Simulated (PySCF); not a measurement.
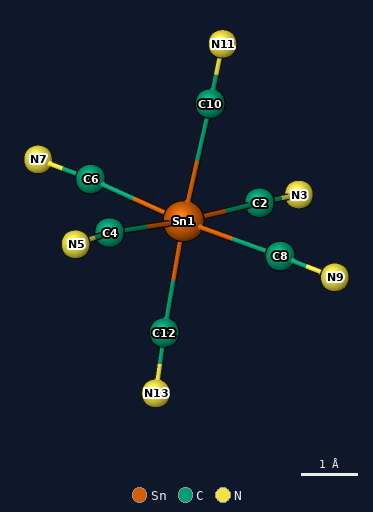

SnC₆N₆ (charge −2), before the relaxation. Style: ball-and-stick. Shown at a tilt.

The start comes from GFN2-xTB. Its atoms were then displaced at random by about 0.03 Å.

Theory: PBE0-D3(BJ)/def2-SVP geometry optimisation, gas phase in PySCF.

```xyz
13

Sn    0.0614   -0.0759    0.0150
C    -0.0288   -0.0125    2.1935
N    -0.0807   -0.0030    3.3234
C     0.1104    0.0140   -2.2055
N     0.0073   -0.0055   -3.3761
C     2.1859    0.0216    0.0008
N     3.3759    0.0001    0.0034
C    -2.1508    0.0015   -0.0297
N    -3.3520   -0.0129    0.0272
C    -0.0183    2.1909    0.0367
N    -0.0417    3.3390    0.0357
C     0.0290   -2.1939    0.0224
N    -0.0670   -3.3155   -0.0248
```

### What does the optimiser find from here?

Over 8 geometry steps the energy falls by 0.562 eV. The largest move after the best rigid fit is that of N13, 0.12 Å. Largest moves by element: N 0.12 Å, Sn 0.09 Å, C 0.09 Å. Near-neighbour distances that change, for instance: Sn1–C12 2.118 → 2.243 Å, Sn1–C6 2.127 → 2.242 Å, Sn1–C2 2.181 → 2.242 Å, C8–N9 1.203 → 1.164 Å. Among the angles between lasting bonds that change: Sn1–C4–N5 172.9° → 179.7°, C6–Sn1–C8 175.1° → 179.9°, Sn1–C12–N13 175.2° → 179.9°. The run took 3.7 min on 1 thread of Arm Neoverse V2, with other jobs on the host.

Final geometry:

```xyz
13

Sn    0.0034   -0.0033    0.0027
C    -0.0195   -0.0152    2.2447
N    -0.0313   -0.0216    3.4090
C     0.0252    0.0067   -2.2398
N     0.0316    0.0112   -3.4041
C     2.2457    0.0022    0.0247
N     3.4099    0.0019    0.0354
C    -2.2391   -0.0084   -0.0167
N    -3.4033   -0.0119   -0.0239
C    -0.0011    2.2392    0.0077
N    -0.0018    3.4036    0.0100
C     0.0057   -2.2460   -0.0100
N     0.0050   -3.4103   -0.0175
```

After the run, drawn alike:

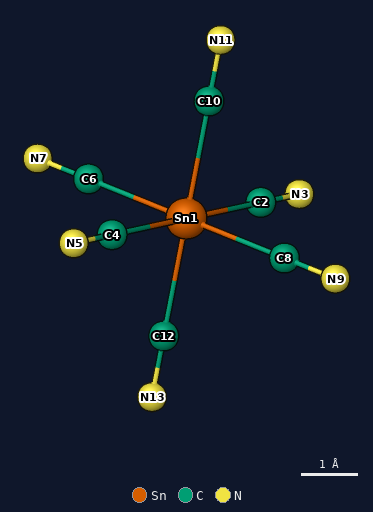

Limits of the set-up: the basis has no diffuse functions, which an anion needs.
